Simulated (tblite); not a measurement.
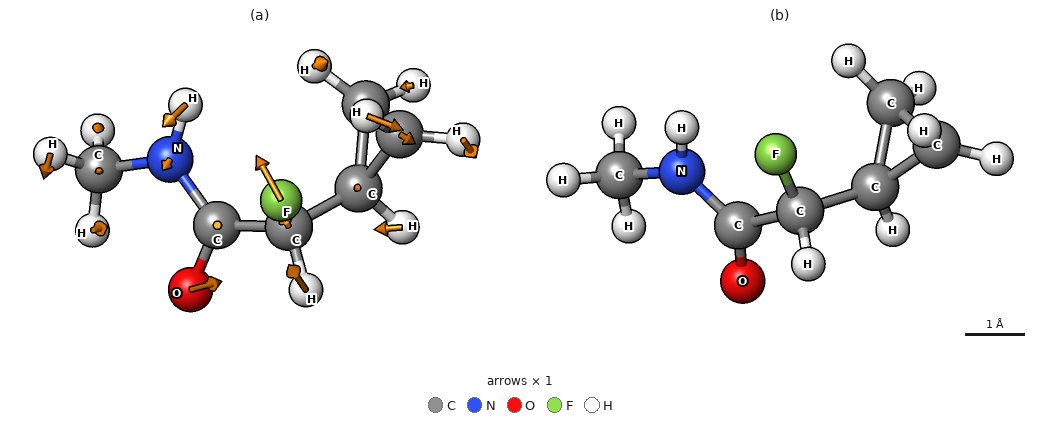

The structure of C6H10FNO before (left) and after (right) a relaxation, at one scale. The orange arrows give the displacements, at their true length.

The picture is a ball-and-stick view, seen at a tilt.

Level of theory: GFN2-xTB geometry optimisation, gas phase (tblite). 

**Describe what moved and what it gained.**

The largest move after the best rigid fit is that of the F atom, 0.93 Å. By element the largest moves are F 0.93 Å, H 0.84 Å, O 0.71 Å, C 0.37 Å, N 0.28 Å. Among the contacts that change: C–C 1.443 → 1.533 Å, C–N 1.427 → 1.342 Å, C–O 1.285 → 1.213 Å, C–H 1.137 → 1.082 Å. Bond angles that change, for instance: N–C–C 128.1° → 114.7°, N–C–O 113.9° → 124.6°, C–C–C 118.4° → 109.0°. Among other motions, torsion angles change about C–C by about 45°, C–C by about 35°. Over 123 geometry steps the energy falls by 29.8 kcal/mol. Cost: 0.62 s on 1 thread of Arm Neoverse V2, with other jobs on the host.
